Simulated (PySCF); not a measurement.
## Geometry relaxation, with input and output: C8H16Cl2O2Zn (part 1 of 2)

- system: C8H16Cl2O2Zn (ZnCl2(THF)2), SMILES [Cl][Zn]([Cl])(<-[O]1CCCC1)<-[O]1CCCC1
- method: PBE0-D3(BJ)/def2-SVP geometry optimisation, gas phase (PySCF 2.14.0)

It belongs to a series of runs on one base structure; here: donor: NH3 to THF.

Figures and captions count atoms from 1; PySCF's output counts them from 0.

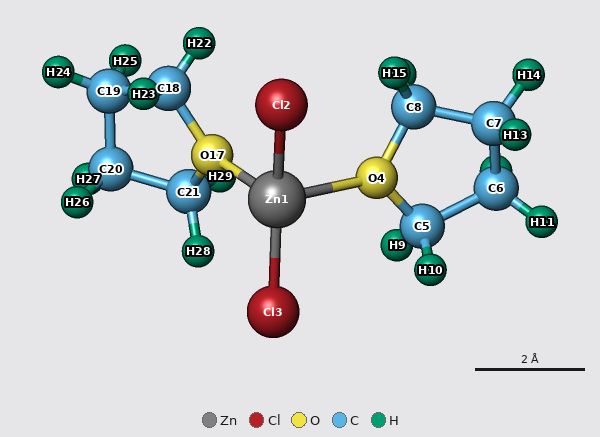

Fig. 1: The structure as given in the input (ball-and-stick view, seen at a tilt; atoms are numbered from 1 in the order of the input). Sticks mark near contacts.

## Input
```
{"job": {"xc": "PBE0", "basis": "def2-SVP", "d3": "d3bj", "grid": 1, "maxiter": 40, "shake": 0.03, "kind": "geom"}, "charge": 0, "multiplicity": 1}
Zn     1.633810    -0.071290     1.139170
Cl     0.788720    -0.387290     3.133050
Cl     3.150130     0.384030    -0.297580
O      0.273560     1.538750     0.446350
C      0.477380     2.549140    -0.515890
C     -0.602980     3.661220    -0.338450
C     -1.139500     3.345420     1.053440
C     -1.018090     1.849570     1.080850
H      0.504760     2.153610    -1.431190
H      1.475140     2.941330    -0.217060
H     -0.202280     4.639320    -0.384850
H     -1.344960     3.529740    -1.072760
H     -0.628160     3.821170     1.801440
H     -2.239760     3.711100     1.193890
H     -1.047340     1.380730     2.101930
H     -1.886310     1.411390     0.553110
O      0.506550    -1.507740     0.036550
C     -0.257830    -2.597280     0.669790
C     -0.469540    -3.690180    -0.428870
C      0.529950    -3.299070    -1.457580
C      0.601500    -1.800960    -1.379380
H     -1.140410    -2.278680     1.035080
H      0.393150    -2.970510     1.412580
H     -0.378620    -4.667650    -0.066760
H     -1.409730    -3.590360    -0.858060
H      1.535570    -3.703750    -1.189530
H      0.337460    -3.700940    -2.425400
H      1.611810    -1.332500    -1.642690
H     -0.173470    -1.360490    -1.920620
```

The first line tells a small driver script what to run in PySCF; the rest is the geometry in Å.

Machine: 2 CPU threads, shared host.

Run as:
```bash
OMP_NUM_THREADS=2 python <driver script> task.json out
```

## Log
```
step   0  E = -3162.87123752  max force = 0.083859
step   1  E = -3162.92131745  max force = 0.019032
step   2  E = -3162.92494492  max force = 0.009694
step   3  E = -3162.92616526  max force = 0.006977
step   4  E = -3162.92730864  max force = 0.005615
step   5  E = -3162.92777038  max force = 0.003951
step   6  E = -3162.92818717  max force = 0.003226
step   7  E = -3162.92837473  max force = 0.003888
step   8  E = -3162.92864116  max force = 0.007007
step   9  E = -3162.92848313  max force = 0.007319
step  10  E = -3162.92890070  max force = 0.003439
step  11  E = -3162.92892015  max force = 0.001175
step  12  E = -3162.92902907  max force = 0.000980
step  13  E = -3162.92914463  max force = 0.001722
step  14  E = -3162.92929399  max force = 0.001493
step  15  E = -3162.92946147  max force = 0.001075
step  16  E = -3162.92947889  max force = 0.001282
step  17  E = -3162.92958050  max force = 0.001391
step  18  E = -3162.92983478  max force = 0.002068
step  19  E = -3162.92999946  max force = 0.002089
step  20  E = -3162.93030720  max force = 0.002448
step  21  E = -3162.93062082  max force = 0.002941
step  22  E = -3162.93051258  max force = 0.004915
step  23  E = -3162.93091666  max force = 0.002091
step  24  E = -3162.93108391  max force = 0.001435
step  25  E = -3162.93121156  max force = 0.001127
step  26  E = -3162.93125736  max force = 0.002368
step  27  E = -3162.93139318  max force = 0.001399
step  28  E = -3162.93157357  max force = 0.001779
step  29  E = -3162.93171216  max force = 0.001531
step  30  E = -3162.93172610  max force = 0.001778
step  31  E = -3162.93195855  max force = 0.001514
step  32  E = -3162.93199253  max force = 0.001183
step  33  E = -3162.93204858  max force = 0.000768
step  34  E = -3162.93211297  max force = 0.000966
step  35  E = -3162.93209804  max force = 0.001052
step  36  E = -3162.93211871  max force = 0.001332
step  37  E = -3162.93212131  max force = 0.001234
step  38  E = -3162.93212931  max force = 0.000759
step  39  E = -3162.93213400  max force = 0.000278
optimisation converged
```

## Trajectory as extended XYZ (Å, eV, eV/Å), 17 of the 40 frames kept, from step=0 to step=39
```
29
Properties=species:S:1:pos:R:3:forces:R:3 step=0 energy=-86066.11018
Zn    1.6338   -0.0713    1.1392   -1.0574   0.1174  -0.0420
Cl    0.7887   -0.3873    3.1330    0.1825  -0.0442  -0.0371
Cl    3.1501    0.3840   -0.2976    0.6207   0.1168  -0.2629
O     0.2736    1.5388    0.4464   -2.7049   0.0260   1.0818
C     0.4774    2.5491   -0.5159    1.2764   3.0710   4.3122
C    -0.6030    3.6612   -0.3384    1.1835  -1.9995   1.4733
C    -1.1395    3.3454    1.0534   -3.4996  -0.5193  -2.1669
C    -1.0181    1.8496    1.0809    0.2316  -1.1565   1.2503
H     0.5048    2.1536   -1.4312    0.1816  -1.7650  -4.3064
H     1.4751    2.9413   -0.2171   -0.1876   0.0936  -0.7888
H    -0.2023    4.6393   -0.3849    0.6567   1.3571  -0.3122
H    -1.3450    3.5297   -1.0728   -1.3761  -0.0573  -1.2335
H    -0.6282    3.8212    1.8014    1.9787   1.2928   2.2808
H    -2.2398    3.7111    1.1939    1.6126  -0.7776  -0.3175
H    -1.0473    1.3807    2.1019    0.4217   0.3426  -0.6893
H    -1.8863    1.4114    0.5531    0.3812  -0.2081  -0.4508
O     0.5065   -1.5077    0.0365   -1.3799  -1.2262  -0.3045
C    -0.2578   -2.5973    0.6698    3.2551  -1.2221  -3.1861
C    -0.4695   -3.6902   -0.4289    1.2366   2.6663   0.9887
C     0.5300   -3.2991   -1.4576    2.3175  -0.3048   0.5869
C     0.6015   -1.8010   -1.3794    3.3041   0.1430   1.4608
H    -1.1404   -2.2787    1.0351   -3.3332   1.6023   1.6554
H     0.3931   -2.9705    1.4126    0.6412  -0.4825   1.4839
H    -0.3786   -4.6677   -0.0668    0.3326  -1.8609   0.7885
H    -1.4097   -3.5904   -0.8581   -2.4643   0.2181  -0.7838
H     1.5356   -3.7037   -1.1895   -0.3329   0.1392   0.0025
H     0.3375   -3.7009   -2.4254   -0.4266  -0.2171  -1.2581
H     1.6118   -1.3325   -1.6427   -1.2634  -0.6264  -0.1874
H    -0.1735   -1.3605   -1.9206   -1.7885   1.2812  -1.0378
29
Properties=species:S:1:pos:R:3:forces:R:3 step=2 energy=-86067.57163
Zn    1.5506   -0.0355    1.1421   -0.4985   0.1954  -0.2667
Cl    0.8357   -0.3001    3.1878    0.1235  -0.1102   0.0403
Cl    3.1347    0.4243   -0.2845    0.2764   0.0142   0.0403
O     0.1885    1.4911    0.4924    0.1414  -0.0633  -0.0792
C     0.4730    2.4779   -0.5048   -0.0993   0.0788  -0.0612
C    -0.6177    3.5468   -0.3497    0.1263  -0.0717  -0.0011
C    -1.1681    3.2848    1.0517    0.1106   0.0869   0.0494
C    -1.0389    1.7805    1.1414   -0.1877  -0.1714   0.1237
H     0.4785    1.9997   -1.4997    0.0138   0.0612   0.0815
H     1.4823    2.8645   -0.3107    0.0635  -0.0195  -0.0269
H    -0.2053    4.5599   -0.4687   -0.0861  -0.0256  -0.0506
H    -1.4172    3.4062   -1.0965    0.0887   0.0292   0.0047
H    -0.5548    3.7825    1.8244    0.0110  -0.1325  -0.0839
H    -2.2002    3.6307    1.1806   -0.1135   0.0206  -0.0025
H    -0.9753    1.3574    2.1521   -0.0007   0.0514   0.0743
H    -1.8651    1.2759    0.6038   -0.0141   0.0248   0.0032
O     0.4768   -1.4901    0.0535   -0.1248  -0.2001   0.0333
C    -0.2565   -2.5732    0.6531    0.0178   0.1220   0.0026
C    -0.4617   -3.5969   -0.4641   -0.1212  -0.0162   0.0801
C     0.6264   -3.2337   -1.4674    0.0071  -0.0560  -0.1528
C     0.6529   -1.7255   -1.3451    0.0709   0.1065   0.0107
H    -1.2019   -2.1749    1.0562    0.0738  -0.0713   0.0579
H     0.3482   -2.9569    1.4886   -0.0604   0.0059   0.0350
H    -0.3941   -4.6331   -0.0973   -0.0199   0.0733  -0.0209
H    -1.4587   -3.4654   -0.9232    0.1223  -0.0475   0.0472
H     1.6025   -3.6501   -1.1708   -0.0131   0.0171   0.0715
H     0.4180   -3.5900   -2.4893   -0.0301   0.0899   0.0739
H     1.6024   -1.2549   -1.6228    0.0647   0.0723  -0.0962
H    -0.1745   -1.2442   -1.9024    0.0575  -0.0642   0.0123
29
Properties=species:S:1:pos:R:3:forces:R:3 step=5 energy=-86067.64851
Zn    1.4683    0.0127    1.0569   -0.0210   0.0129  -0.2032
Cl    0.8560   -0.4444    3.1046    0.0393  -0.0226   0.0650
Cl    3.1963    0.4432   -0.2339   -0.0192  -0.0369   0.1104
O     0.1439    1.4939    0.4447   -0.0522  -0.0469  -0.0295
C     0.4505    2.5200   -0.5104    0.0622  -0.0175  -0.0203
C    -0.6294    3.5823   -0.3226   -0.0225   0.0331   0.0063
C    -1.1830    3.2807    1.0700   -0.0157  -0.0535  -0.0179
C    -1.0805    1.7683    1.1249    0.0411   0.1226   0.0166
H     0.4570    2.0815   -1.5206   -0.0082  -0.0018   0.0155
H     1.4708    2.8753   -0.3024   -0.0228  -0.0016   0.0347
H    -0.2309    4.6022   -0.4156    0.0188  -0.0025   0.0037
H    -1.4182    3.4713   -1.0829   -0.0238  -0.0255   0.0148
H    -0.5399    3.7222    1.8473   -0.0112   0.0136   0.0117
H    -2.2089    3.6457    1.2205    0.0149   0.0139   0.0067
H    -0.9970    1.3411    2.1342    0.0118  -0.0161  -0.0137
H    -1.9170    1.2789    0.5933    0.0010  -0.0008  -0.0146
O     0.4394   -1.4699    0.0053   -0.0565   0.0971   0.0406
C    -0.2523   -2.5495    0.6470   -0.0154  -0.0532   0.0512
C    -0.4270   -3.6122   -0.4342    0.0288  -0.0100  -0.0145
C     0.6643   -3.2597   -1.4453    0.0035   0.0375   0.0843
C     0.6618   -1.7460   -1.3760    0.0220  -0.0236  -0.0552
H    -1.2027   -2.1761    1.0589    0.0081   0.0040  -0.0403
H     0.3601   -2.8820    1.4985    0.0264  -0.0074  -0.0229
H    -0.3326   -4.6306   -0.0329   -0.0029  -0.0068   0.0085
H    -1.4203   -3.5321   -0.9020   -0.0180   0.0200  -0.0156
H     1.6402   -3.6442   -1.1080    0.0024  -0.0030  -0.0334
H     0.4688   -3.6432   -2.4558    0.0015  -0.0195  -0.0121
H     1.6052   -1.2572   -1.6590    0.0055  -0.0136   0.0163
H    -0.1622   -1.3143   -1.9740    0.0020   0.0082   0.0067
29
Properties=species:S:1:pos:R:3:forces:R:3 step=7 energy=-86067.66496
Zn    1.2798   -0.0139    0.9682    0.0580  -0.0710   0.1824
Cl    0.7488   -0.4910    3.0489   -0.0438   0.0165  -0.0491
Cl    3.1193    0.3456   -0.1575    0.0043   0.0491  -0.0871
O     0.0249    1.5165    0.4174   -0.0939  -0.0110  -0.0868
C     0.3922    2.5518   -0.5090   -0.0053   0.0845   0.1695
C    -0.5946    3.6891   -0.2474    0.0536  -0.0792   0.0083
C    -1.0871    3.4000    1.1690   -0.1130   0.0395  -0.0055
C    -1.1242    1.8870    1.1863    0.1195  -0.0108   0.0261
H     0.3331    2.1523   -1.5297    0.0237  -0.0288  -0.0870
H     1.4401    2.8189   -0.3051   -0.0024  -0.0075  -0.0237
H    -0.1267    4.6781   -0.3457    0.0153   0.0052  -0.0270
H    -1.4322    3.6415   -0.9603   -0.0162   0.0118  -0.0025
H    -0.3676    3.7680    1.9145    0.0697  -0.0083   0.0435
H    -2.0621    3.8556    1.3924   -0.0111  -0.0080  -0.0153
H    -1.0123    1.4212    2.1755    0.0085   0.0085   0.0166
H    -2.0302    1.4829    0.7015   -0.0289   0.0336  -0.0290
O     0.3170   -1.4997   -0.0928   -0.1999  -0.0283  -0.0605
C    -0.3087   -2.6149    0.5643    0.1760  -0.1126  -0.1028
C    -0.3599   -3.7207   -0.4869    0.0109   0.0804   0.0328
C     0.7579   -3.3299   -1.4509    0.0553  -0.0123   0.0407
C     0.6575   -1.8190   -1.4446    0.1391   0.0339   0.0358
H    -1.2960   -2.3051    0.9301   -0.0567   0.0230   0.0458
H     0.3143   -2.8755    1.4320   -0.0385   0.0073   0.0581
H    -0.2190   -4.7150   -0.0430   -0.0192  -0.0320   0.0081
H    -1.3302   -3.7174   -1.0062   -0.0273  -0.0049  -0.0214
H     1.7391   -3.6386   -1.0545   -0.0167   0.0159   0.0060
H     0.6483   -3.7657   -2.4534   -0.0271   0.0082  -0.0171
H     1.5969   -1.2918   -1.6659   -0.0040   0.0003  -0.0462
H    -0.1378   -1.4524   -2.1168   -0.0299  -0.0030  -0.0130
29
Properties=species:S:1:pos:R:3:forces:R:3 step=10 energy=-86067.67927
Zn    0.8927   -0.0844    0.7943   -0.0151   0.0147   0.1768
Cl    0.3538   -0.5720    2.8745   -0.0115   0.0024  -0.0540
Cl    2.7813    0.2963   -0.2612    0.0358   0.0092  -0.0627
O    -0.2515    1.5923    0.3625    0.0371  -0.0441  -0.1179
C     0.2945    2.6231   -0.4818   -0.0169   0.0175  -0.0698
C    -0.4208    3.9012   -0.0690   -0.0002   0.0083   0.0162
C    -0.8307    3.6059    1.3724    0.1062   0.0188   0.0377
C    -1.1949    2.1387    1.2914   -0.0660  -0.0324   0.0508
H     0.1289    2.3412   -1.5343    0.0047   0.0191   0.0581
H     1.3800    2.6595   -0.3086    0.0200  -0.0215   0.0003
H     0.2303    4.7814   -0.1688   -0.0291   0.0094   0.0070
H    -1.3155    4.0696   -0.6901    0.0209   0.0002   0.0013
H     0.0230    3.7437    2.0584   -0.0442  -0.0013  -0.0459
H    -1.6601    4.2325    1.7286   -0.0035  -0.0020   0.0064
H    -1.0896    1.5752    2.2296   -0.0229   0.0056  -0.0010
H    -2.2149    1.9963    0.8902    0.0243  -0.0174   0.0166
O     0.0297   -1.6179   -0.3060    0.0217  -0.0163  -0.0011
C    -0.4169   -2.7908    0.4087   -0.0703   0.0732  -0.0152
C    -0.2017   -3.9486   -0.5518   -0.0151  -0.0480   0.0147
C     0.9364   -3.4447   -1.4339   -0.0034  -0.0372  -0.0915
C     0.5912   -1.9777   -1.5797   -0.0344  -0.0136   0.0175
H    -1.4671   -2.6349    0.6983    0.0311  -0.0278  -0.0011
H     0.1763   -2.8745    1.3324    0.0029   0.0125  -0.0167
H     0.0355   -4.8830   -0.0220   -0.0072   0.0236  -0.0188
H    -1.1047   -4.1267   -1.1594    0.0334   0.0112   0.0196
H     1.9083   -3.5496   -0.9266   -0.0036   0.0037   0.0356
H     0.9991   -3.9644   -2.4013    0.0135   0.0228   0.0222
H     1.4578   -1.3248   -1.7550   -0.0153   0.0275  -0.0007
H    -0.1700   -1.8050   -2.3612    0.0073  -0.0181   0.0155
29
Properties=species:S:1:pos:R:3:forces:R:3 step=12 energy=-86067.68276
Zn    0.8462   -0.0973    0.7728    0.0334   0.0323  -0.0439
Cl    0.2729   -0.5814    2.8360    0.0266  -0.0380   0.0257
Cl    2.7259    0.2733   -0.3231   -0.0336  -0.0192   0.0504
O    -0.2682    1.6024    0.3331   -0.0119  -0.0269  -0.0268
C     0.3019    2.6474   -0.4804    0.0327  -0.0094   0.0076
C    -0.3631    3.9319   -0.0080    0.0055   0.0121   0.0154
C    -0.7561    3.5967    1.4287   -0.0464  -0.0176  -0.0352
C    -1.1804    2.1482    1.2977    0.0096   0.0262   0.0083
H     0.1139    2.4108   -1.5382   -0.0202   0.0065   0.0001
H     1.3911    2.6366   -0.3224   -0.0098  -0.0027   0.0020
H     0.3094    4.7976   -0.0871    0.0084  -0.0013   0.0014
H    -1.2613    4.1519   -0.6065   -0.0083  -0.0090  -0.0023
H     0.1130    3.6770    2.1000    0.0137  -0.0053   0.0157
H    -1.5573    4.2370    1.8239    0.0155   0.0082   0.0078
H    -1.0890    1.5484    2.2140    0.0063  -0.0041  -0.0025
H    -2.2087    2.0578    0.9063   -0.0060   0.0038  -0.0142
O    -0.0358   -1.6303   -0.3403    0.0176   0.0426   0.0200
C    -0.4666   -2.8086    0.3723    0.0063   0.0082   0.0248
C    -0.1912   -3.9705   -0.5691    0.0135  -0.0049  -0.0188
C     0.9478   -3.4365   -1.4341   -0.0157   0.0194   0.0256
C     0.5420   -1.9883   -1.6061   -0.0138   0.0089  -0.0109
H    -1.5257   -2.6880    0.6429   -0.0058   0.0023  -0.0314
H     0.1101   -2.8661    1.3077   -0.0002   0.0004   0.0076
H     0.0639   -4.8899   -0.0241    0.0081  -0.0059   0.0036
H    -1.0719   -4.1848   -1.1946   -0.0162  -0.0023  -0.0056
H     1.9081   -3.4907   -0.8960   -0.0037   0.0048  -0.0064
H     1.0569   -3.9635   -2.3917    0.0145  -0.0129  -0.0090
H     1.3763   -1.2970   -1.7910   -0.0020  -0.0098  -0.0111
H    -0.2234   -1.8664   -2.3922   -0.0182  -0.0064   0.0021
29
Properties=species:S:1:pos:R:3:forces:R:3 step=15 energy=-86067.69453
Zn    0.7699   -0.1325    0.7631    0.0467  -0.0494  -0.0400
Cl    0.2504   -0.6566    2.8314   -0.0164   0.0151  -0.0040
Cl    2.6682    0.1783   -0.3125    0.0261   0.0033   0.0005
O    -0.3155    1.5692    0.3018   -0.0185   0.0396   0.0553
C     0.3239    2.6230   -0.4520   -0.0421  -0.0056   0.0440
C    -0.2285    3.9191    0.1237   -0.0143  -0.0068  -0.0323
C    -0.6273    3.5141    1.5385    0.0086   0.0157   0.0386
C    -1.1777    2.1231    1.3124    0.0177  -0.0386  -0.0420
H     0.0897    2.4802   -1.5163    0.0023  -0.0110  -0.0327
H     1.4101    2.5109   -0.3202    0.0083   0.0082  -0.0162
H     0.5071    4.7349    0.0891    0.0078  -0.0082   0.0049
H    -1.1179    4.2437   -0.4400    0.0078   0.0198   0.0063
H     0.2567    3.4601    2.1940    0.0119   0.0008  -0.0002
H    -1.3540    4.1950    2.0031   -0.0159  -0.0089  -0.0046
H    -1.1290    1.4565    2.1851   -0.0107  -0.0013  -0.0002
H    -2.2104    2.1428    0.9229    0.0012   0.0184  -0.0023
O    -0.1708   -1.5995   -0.3898   -0.0265  -0.0076   0.0403
C    -0.5476   -2.8135    0.2968    0.0357  -0.0507  -0.0165
C    -0.1463   -3.9503   -0.6365   -0.0087   0.0318  -0.0017
C     0.9432   -3.3089   -1.4909    0.0091  -0.0130  -0.0081
C     0.3844   -1.9159   -1.6751    0.0194   0.0283  -0.0066
H    -1.6246   -2.7768    0.5138   -0.0229   0.0103  -0.0042
H    -0.0076   -2.8339    1.2550   -0.0324   0.0116   0.0176
H     0.1874   -4.8393   -0.0833    0.0147   0.0043  -0.0024
H    -0.9936   -4.2484   -1.2747    0.0015  -0.0205   0.0141
H     1.8940   -3.2432   -0.9376    0.0020   0.0009  -0.0028
H     1.1299   -3.8319   -2.4395   -0.0177   0.0050   0.0005
H     1.1393   -1.1513   -1.9034   -0.0011   0.0027  -0.0031
H    -0.4228   -1.8910   -2.4285    0.0062   0.0058  -0.0020
29
Properties=species:S:1:pos:R:3:forces:R:3 step=17 energy=-86067.69777
Zn    0.7202   -0.1738    0.7396    0.0057   0.0143  -0.0143
Cl    0.2054   -0.6908    2.8120   -0.0104  -0.0032  -0.0123
Cl    2.6373    0.0970   -0.3123    0.0143   0.0179  -0.0239
O    -0.3619    1.5489    0.2836    0.0641  -0.0117   0.0561
C     0.3182    2.6077   -0.4274   -0.0452  -0.0157  -0.0411
C    -0.1154    3.8982    0.2546   -0.0183   0.0056   0.0016
C    -0.5166    3.4225    1.6479    0.0715  -0.0035   0.0380
C    -1.1796    2.1006    1.3300   -0.0271  -0.0010  -0.0233
H     0.0349    2.5530   -1.4904   -0.0030   0.0052   0.0384
H     1.3984    2.4152   -0.3496    0.0096  -0.0034  -0.0132
H     0.6851    4.6514    0.2556   -0.0037  -0.0028   0.0183
H    -0.9893    4.3350   -0.2552    0.0251   0.0130  -0.0083
H     0.3735    3.2435    2.2755   -0.0349   0.0185  -0.0281
H    -1.1764    4.1218    2.1798   -0.0154  -0.0062  -0.0036
H    -1.1872    1.3755    2.1561   -0.0192   0.0041  -0.0058
H    -2.2052    2.2372    0.9440    0.0068  -0.0053   0.0042
O    -0.2767   -1.5782   -0.4329   -0.0307  -0.0309   0.0353
C    -0.6219   -2.8236    0.2183   -0.0259   0.0366  -0.0077
C    -0.0901   -3.9245   -0.6963   -0.0277  -0.0191  -0.0107
C     0.9447   -3.1916   -1.5453    0.0148  -0.0059  -0.0182
C     0.2674   -1.8526   -1.7317   -0.0040  -0.0186   0.0089
H    -1.7138   -2.8554    0.3556    0.0204  -0.0074  -0.0158
H    -0.1547   -2.8106    1.2141   -0.0123  -0.0043  -0.0015
H     0.3194   -4.7739   -0.1311    0.0162   0.0305   0.0016
H    -0.8950   -4.3105   -1.3430    0.0235  -0.0213   0.0241
H     1.8796   -3.0287   -0.9850    0.0153  -0.0224  -0.0077
H     1.1878   -3.7014   -2.4886   -0.0316   0.0164   0.0036
H     0.9523   -1.0327   -1.9855    0.0000   0.0087   0.0156
H    -0.5602   -1.9014   -2.4619    0.0222   0.0118  -0.0104
```

The PBE0-D3(BJ)/def2-SVP geometry optimisation behind this (29 atoms in its input) needed 18 min of wall time on 2 threads of Intel Xeon 6975P-C, with a peak memory of 2.5 GiB. The machine was shared, so the time is rough.
